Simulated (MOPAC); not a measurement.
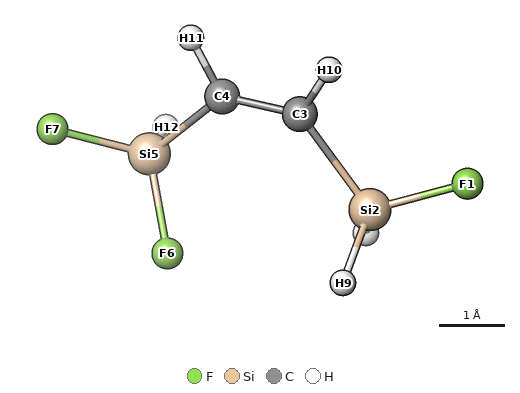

Fig. 1: The structure (ball-and-stick view, seen at a tilt; atoms are numbered from 1 in the order of the input). Bond lengths as drawn: C–C 1.32 Å, C–H 1.07 to 1.08 Å, C–Si 1.86 to 1.88 Å, F–Si 1.59 to 1.61 Å and H–Si 1.47 to 1.50 Å.

C$_{2}$H$_{5}$F$_{3}$Si$_{2}$: energy and gradient calculation

C$_{2}$H$_{5}$F$_{3}$Si$_{2}$, computed with PM6, closed shell (MOPAC 23.2.5).

The geometry: force field.

**The input (calc.mop)**
```
PM6 1SCF BONDS GRADIENTS DISP AUX(PRECISION=6) THREADS=1
C2H5F3Si2, PM6

F     -2.451300 1     1.517400 1     1.693300 1
Si    -1.158900 1     1.366200 1     0.756300 1
C     -0.403400 1    -0.324500 1     1.050400 1
C      0.409800 1    -1.031200 1     0.295500 1
Si     1.119100 1    -0.729100 1    -1.395700 1
F      1.306700 1     0.840800 1    -1.541400 1
F      2.529200 1    -1.506100 1    -1.465100 1
H     -1.628800 1     1.469300 1    -0.657800 1
H     -0.177300 1     2.425700 1     1.043500 1
H     -0.677900 1    -0.725000 1     2.003900 1
H      0.749800 1    -1.998800 1     0.620600 1
H      0.200900 1    -1.249700 1    -2.464300 1
```

Run on 1 thread of Arm Neoverse N1, 90 GiB of memory available, shared host.

Run as:
```bash
mopac calc.mop
```

**The program's output**
```
MOPAC v23.2.5
PM6 CALCULATION RESULTS

 *  PM6        - The PM6 Hamiltonian to be used
 *  1SCF       - DO 1 SCF AND THEN STOP
 *  THREADS=1  - MULTI-THREADING NOT USED
 *  AUX        - OUTPUT AUXILIARY INFORMATION
 *  GRADIENTS  - ALL GRADIENTS TO BE PRINTED
 *  DISP       - PRINT DISPERSION AND HYDROGEN BOND ENERGIES
 *  BONDS      - FINAL BOND-ORDER MATRIX TO BE PRINTED
PM6 1SCF BONDS GRADIENTS DISP AUX(PRECISION=6) THREADS=1
 C2H5F3Si2, PM6

   ATOM   CHEMICAL          X               Y               Z
  NUMBER   SYMBOL      (ANGSTROMS)     (ANGSTROMS)     (ANGSTROMS)

     1       F         -2.45130000  *   1.51740000  *   1.69330000  *
     2      Si         -1.15890000  *   1.36620000  *   0.75630000  *
     3       C         -0.40340000  *  -0.32450000  *   1.05040000  *
     4       C          0.40980000  *  -1.03120000  *   0.29550000  *
     5      Si          1.11910000  *  -0.72910000  *  -1.39570000  *
     6       F          1.30670000  *   0.84080000  *  -1.54140000  *
     7       F          2.52920000  *  -1.50610000  *  -1.46510000  *
     8       H         -1.62880000  *   1.46930000  *  -0.65780000  *
     9       H         -0.17730000  *   2.42570000  *   1.04350000  *
    10       H         -0.67790000  *  -0.72500000  *   2.00390000  *
    11       H          0.74980000  *  -1.99880000  *   0.62060000  *
    12       H          0.20090000  *  -1.24970000  *  -2.46430000  *

          CARTESIAN COORDINATES

    NO.       ATOM           X           Y           Z

     1         F         -2.4513      1.5174      1.6933
     2        Si         -1.1589      1.3662      0.7563
     3         C         -0.4034     -0.3245      1.0504
     4         C          0.4098     -1.0312      0.2955
     5        Si          1.1191     -0.7291     -1.3957
     6         F          1.3067      0.8408     -1.5414
     7         F          2.5292     -1.5061     -1.4651
     8         H         -1.6288      1.4693     -0.6578
     9         H         -0.1773      2.4257      1.0435
    10         H         -0.6779     -0.7250      2.0039
    11         H          0.7498     -1.9988      0.6206
    12         H          0.2009     -1.2497     -2.4643

           Empirical Formula: C2 H5 F3 Si2  =    12 atoms

      MOLECULAR POINT GROUP   :   C1

      RHF CALCULATION, NO. OF DOUBLY OCCUPIED LEVELS = 21

 -------------------------------------------------------------------------------
 PM6 1SCF BONDS GRADIENTS DISP AUX(PRECISION=6) THREADS=1
 C2H5F3Si2, PM6

     1SCF WAS SPECIFIED, SO BFGS WAS NOT USED
     SCF FIELD WAS ACHIEVED

                              PM6 CALCULATION

          FINAL HEAT OF FORMATION =       -266.62263 KCAL/MOL =   -1115.54909 KJ/MOL

          TOTAL ENERGY            =     -43296.70650 KCAL/MOL = ELECTRONIC ENERGY + CORE-CORE REPULSION
          ENERGY OF ATOMS         =      43029.66590 KCAL/MOL
                              SUM =       -267.04060 KCAL/MOL
          DISPERSION ENERGY       =          0.00000 KCAL/MOL
                              SUM =       -267.04060 KCAL/MOL = FINAL HEAT OF FORMATION

     *    WARNING - An energy term is incorrect or missing!

     *    FINAL HEAT OF FORMATION     =   -266.62263 KCAL/MOL
     *    SUM OF CONTRIBUTIONS TO HoF =   -267.04060 KCAL/MOL
     *                     DIFFERENCE =      0.41797 KCAL/MOL

          TOTAL ENERGY            =      -1877.52289 EV
          ELECTRONIC ENERGY       =      -5206.64354 EV
          CORE-CORE REPULSION     =       3329.12065 EV
          COSMO AREA              =        158.36 SQUARE ANGSTROMS
          COSMO VOLUME            =        158.77 CUBIC ANGSTROMS

          GRADIENT NORM           =        168.64028          =       48.68226 PER ATOM
          IONIZATION POTENTIAL    =          9.956224 EV
          HOMO LUMO ENERGIES (EV) =         -9.956 -0.530
          NO. OF FILLED LEVELS    =         21
          MOLECULAR WEIGHT        =        142.2277         POINT GROUP:  C1

          MOLECULAR DIMENSIONS (Angstroms)

            Atom       Atom       Distance
            F     7    F     1     6.62740
            F     6    H    10     3.58819
            H    12    H     9     3.54660

          SCF CALCULATIONS        =          1

          WALL-CLOCK TIME         =      0.023 SECONDS
          COMPUTATION TIME        =      0.022 SECONDS

          LARGEST ATOMIC GRADIENTS

          Atom     Label                     Cartesian Gradients           Cartesian Coordinates       |Gradient|
                                           X          Y          Z        X          Y          Z

             4       C                 -67.111     40.908     81.921    0.40980   -1.03120    0.29550    113.527
             3       C                  64.510    -73.803    -47.570   -0.40340   -0.32450    1.05040    108.955
             2      Si                 -12.974      7.143     24.917   -1.15890    1.36620    0.75630     28.987
            12       H                 -19.482     -9.826    -13.740    0.20090   -1.24970   -2.46430     25.786
            10       H                   8.787      9.162    -21.944   -0.67790   -0.72500    2.00390     25.351
            11       H                  -6.754     19.991     -9.264    0.74980   -1.99880    0.62060     23.045
             5      Si                  16.963      6.815     -4.056    1.11910   -0.72910   -1.39570     18.725
             7       F                  13.014     -9.159      2.851    2.52920   -1.50610   -1.46510     16.167
             8       H                  -0.169     -0.263    -13.780   -1.62880    1.46930   -0.65780     13.784
             6       F                  -2.923      7.687      6.579    1.30670    0.84080   -1.54140     10.532

       FINAL  POINT  AND  DERIVATIVES

   PARAMETER     ATOM    TYPE            VALUE        GRADIENT
      1          1  F    CARTESIAN X    -2.451300     -1.175383  KCAL/ANGSTROM
      2          1  F    CARTESIAN Y     1.517400     -1.604067  KCAL/ANGSTROM
      3          1  F    CARTESIAN Z     1.693300     -1.459553  KCAL/ANGSTROM
      4          2 Si    CARTESIAN X    -1.158900    -12.973801  KCAL/ANGSTROM
      5          2 Si    CARTESIAN Y     1.366200      7.142957  KCAL/ANGSTROM
      6          2 Si    CARTESIAN Z     0.756300     24.917489  KCAL/ANGSTROM
      7          3  C    CARTESIAN X    -0.403400     64.509785  KCAL/ANGSTROM
      8          3  C    CARTESIAN Y    -0.324500    -73.802585  KCAL/ANGSTROM
      9          3  C    CARTESIAN Z     1.050400    -47.570019  KCAL/ANGSTROM
     10          4  C    CARTESIAN X     0.409800    -67.111416  KCAL/ANGSTROM
     11          4  C    CARTESIAN Y    -1.031200     40.907671  KCAL/ANGSTROM
     12          4  C    CARTESIAN Z     0.295500     81.920554  KCAL/ANGSTROM
     13          5 Si    CARTESIAN X     1.119100     16.962676  KCAL/ANGSTROM
     14          5 Si    CARTESIAN Y    -0.729100      6.814576  KCAL/ANGSTROM
     15          5 Si    CARTESIAN Z    -1.395700     -4.055526  KCAL/ANGSTROM
     16          6  F    CARTESIAN X     1.306700     -2.922518  KCAL/ANGSTROM
     17          6  F    CARTESIAN Y     0.840800      7.687494  KCAL/ANGSTROM
     18          6  F    CARTESIAN Z    -1.541400      6.579449  KCAL/ANGSTROM
     19          7  F    CARTESIAN X     2.529200     13.013937  KCAL/ANGSTROM
     20          7  F    CARTESIAN Y    -1.506100     -9.159043  KCAL/ANGSTROM
     21          7  F    CARTESIAN Z    -1.465100      2.851331  KCAL/ANGSTROM
     22          8  H    CARTESIAN X    -1.628800     -0.168850  KCAL/ANGSTROM
     23          8  H    CARTESIAN Y     1.469300     -0.262855  KCAL/ANGSTROM
     24          8  H    CARTESIAN Z    -0.657800    -13.780205  KCAL/ANGSTROM
     25          9  H    CARTESIAN X    -0.177300      7.314570  KCAL/ANGSTROM
     26          9  H    CARTESIAN Y     2.425700      2.948796  KCAL/ANGSTROM
     27          9  H    CARTESIAN Z     1.043500     -4.455359  KCAL/ANGSTROM
     28         10  H    CARTESIAN X    -0.677900      8.786850  KCAL/ANGSTROM
     29         10  H    CARTESIAN Y    -0.725000      9.162309  KCAL/ANGSTROM
     30         10  H    CARTESIAN Z     2.003900    -21.943772  KCAL/ANGSTROM
     31         11  H    CARTESIAN X     0.749800     -6.754032  KCAL/ANGSTROM
     32         11  H    CARTESIAN Y    -1.998800     19.991236  KCAL/ANGSTROM
     33         11  H    CARTESIAN Z     0.620600     -9.264156  KCAL/ANGSTROM
     34         12  H    CARTESIAN X     0.200900    -19.481818  KCAL/ANGSTROM
     35         12  H    CARTESIAN Y    -1.249700     -9.826490  KCAL/ANGSTROM
     36         12  H    CARTESIAN Z    -2.464300    -13.740234  KCAL/ANGSTROM

   ATOM   CHEMICAL          X               Y               Z
  NUMBER   SYMBOL      (ANGSTROMS)     (ANGSTROMS)     (ANGSTROMS)

     1       F         -2.45130000  *   1.51740000  *   1.69330000  *
     2      Si         -1.15890000  *   1.36620000  *   0.75630000  *
     3       C         -0.40340000  *  -0.32450000  *   1.05040000  *
     4       C          0.40980000  *  -1.03120000  *   0.29550000  *
     5      Si          1.11910000  *  -0.72910000  *  -1.39570000  *
     6       F          1.30670000  *   0.84080000  *  -1.54140000  *
     7       F          2.52920000  *  -1.50610000  *  -1.46510000  *
     8       H         -1.62880000  *   1.46930000  *  -0.65780000  *
     9       H         -0.17730000  *   2.42570000  *   1.04350000  *
    10       H         -0.67790000  *  -0.72500000  *   2.00390000  *
    11       H          0.74980000  *  -1.99880000  *   0.62060000  *
    12       H          0.20090000  *  -1.24970000  *  -2.46430000  *

                             CARTESIAN COORDINATES

   1    F       -2.451300000     1.517400000     1.693300000
   2   Si       -1.158900000     1.366200000     0.756300000
   3    C       -0.403400000    -0.324500000     1.050400000
   4    C        0.409800000    -1.031200000     0.295500000
   5   Si        1.119100000    -0.729100000    -1.395700000
   6    F        1.306700000     0.840800000    -1.541400000
   7    F        2.529200000    -1.506100000    -1.465100000
   8    H       -1.628800000     1.469300000    -0.657800000
   9    H       -0.177300000     2.425700000     1.043500000
  10    H       -0.677900000    -0.725000000     2.003900000
  11    H        0.749800000    -1.998800000     0.620600000
  12    H        0.200900000    -1.249700000    -2.464300000

           Empirical Formula: C2 H5 F3 Si2  =    12 atoms

      MOLECULAR POINT GROUP   :   C1

                  EIGENVALUES
 -40.72160 -40.34350 -40.19134 -27.21095 -20.41863 -18.12174 -17.08803 -16.06101
 -15.99526 -15.81261 -15.60467 -15.55314 -15.44981 -15.30528 -14.93492 -14.32132
 -13.15080 -11.78793 -11.54489 -10.63343  -9.95622  -0.52977   0.12594   0.51620
   0.52618   0.64653   1.10925   1.19795   1.40523   1.60422   1.64788   1.99081
   2.34527   2.43963   3.92621   4.08756   4.11266   4.54959   4.66677   4.72145
   5.91052   6.08036   6.57692

              NET ATOMIC CHARGES AND DIPOLE CONTRIBUTIONS

  ATOM NO.   TYPE          CHARGE      No. of ELECS.   s-Pop       p-Pop       d-Pop
    1          F          -0.354319        7.3543     1.93140     5.42292
    2         Si           0.544637        3.4554     1.13988     1.43672     0.87876
    3          C          -0.331779        4.3318     1.13152     3.20026
    4          C          -0.285743        4.2857     1.12046     3.16528
    5         Si           0.715582        3.2844     1.04862     1.10748     1.12832
    6          F          -0.300909        7.3009     1.93063     5.37028
    7          F          -0.320869        7.3209     1.93457     5.38630
    8          H           0.003945        0.9961     0.99606
    9          H           0.005219        0.9948     0.99478
   10          H           0.146659        0.8533     0.85334
   11          H           0.147773        0.8522     0.85223
   12          H           0.029803        0.9702     0.97020
 DIPOLE           X         Y         Z       TOTAL
 POINT-CHG.    -0.672    -0.496    -1.781     1.967
 HYBRID         0.477    -0.517     1.632     1.778
 SUM           -0.194    -1.013    -0.149     1.042

          ATOMIC ORBITAL ELECTRON POPULATIONS

     Atom    s        px        py        pz      x^2-y^2     xz        z^2       yz        xy
    1  F   1.93140   1.72853   1.88364   1.81075
    2 Si   1.13988   0.39294   0.54795   0.49583   0.12290   0.17276   0.27403   0.05234   0.25674
    3  C   1.13152   0.98811   1.15218   1.05997
    4  C   1.12046   0.98428   1.05664   1.12436
    5 Si   1.04862   0.31869   0.24665   0.54214   0.24173   0.27922   0.21300   0.16359   0.23078
    6  F   1.93063   1.87102   1.62735   1.87191
    7  F   1.93457   1.69366   1.80873   1.88391
    8  H   0.99606
    9  H   0.99478
   10  H   0.85334
   11  H   0.85223
   12  H   0.97020

          BONDING CONTRIBUTION OF EACH M.O.

  0.3213  0.2929  0.3053  1.9882  1.8057  1.4088  1.3400  0.8452  1.0479  0.5975
  0.4772  0.9830  0.4946  0.6248  0.7694  1.4865  1.6909  1.9381  2.0545  2.1357
  1.9732 -0.8059 -0.3359 -0.4958 -0.3497 -0.4228 -1.0278 -0.5088 -0.3965 -0.4460
 -0.5739 -1.1765 -1.5489 -1.2199 -1.4919 -1.2769 -1.4226 -1.7687 -1.6619 -1.8604
 -1.9271 -1.9034 -1.9596

            (VALENCIES)   BOND ORDERS

     1  F     (1.096)     2 Si 1.066

     2 Si     (4.056)     1  F 1.066     9  H 0.964     8  H 0.962     3  C 0.959     4  C 0.061    10  H 0.020
                         11  H 0.011

     3  C     (3.899)     4  C 1.887     2 Si 0.959    10  H 0.943     5 Si 0.070     8  H 0.013     9  H 0.012

     4  C     (3.929)     3  C 1.887     5 Si 1.001    11  H 0.931     2 Si 0.061    12  H 0.019     7  F 0.012
                          6  F 0.011

     5 Si     (4.326)     6  F 1.139     7  F 1.105     4  C 1.001    12  H 0.956     3  C 0.070    11  H 0.031
                         10  H 0.011

     6  F     (1.178)     5 Si 1.139     4  C 0.011    12  H 0.010

     7  F     (1.141)     5 Si 1.105     4  C 0.012    12  H 0.010

     8  H     (1.000)     2 Si 0.962     3  C 0.013     9  H 0.011

     9  H     (1.000)     2 Si 0.964     3  C 0.012     8  H 0.011

    10  H     (0.978)     3  C 0.943     2 Si 0.020     5 Si 0.011

    11  H     (0.978)     4  C 0.931     5 Si 0.031     2 Si 0.011

    12  H     (0.999)     5 Si 0.956     4  C 0.019     7  F 0.010     6  F 0.010

 *                    *
 * JOB ENDED NORMALLY *
 *                    *

 TOTAL JOB TIME:             0.04 SECONDS

 == MOPAC DONE ==
```

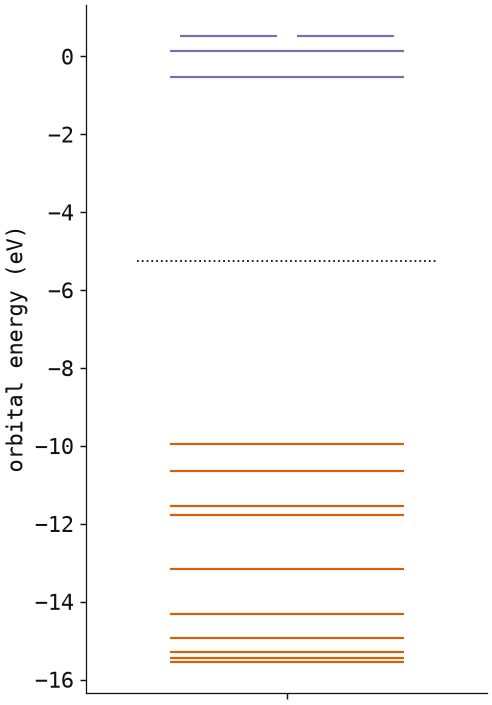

Fig. 2: Orbital energies near the frontier; the dotted line parts filled from empty levels, and levels within 0.02 eV of each other stand side by side. Highest filled −9.96 eV, lowest empty −0.53 eV, 9.43 eV apart.

**Key numbers**

```csv
quantity,value
outcome,converged
total energy,−68.997694 hartree
dispersion energy,0.000000 hartree
heat of formation,−266.62 kcal/mol
basis functions,43
largest force,4.923 eV/Å
HOMO,−9.96 eV
LUMO,−0.53 eV
dipole moment,1.04 D
peak memory,0.074 GiB
```

**Remarks**

MOPAC's energies along a path are heats of formation.
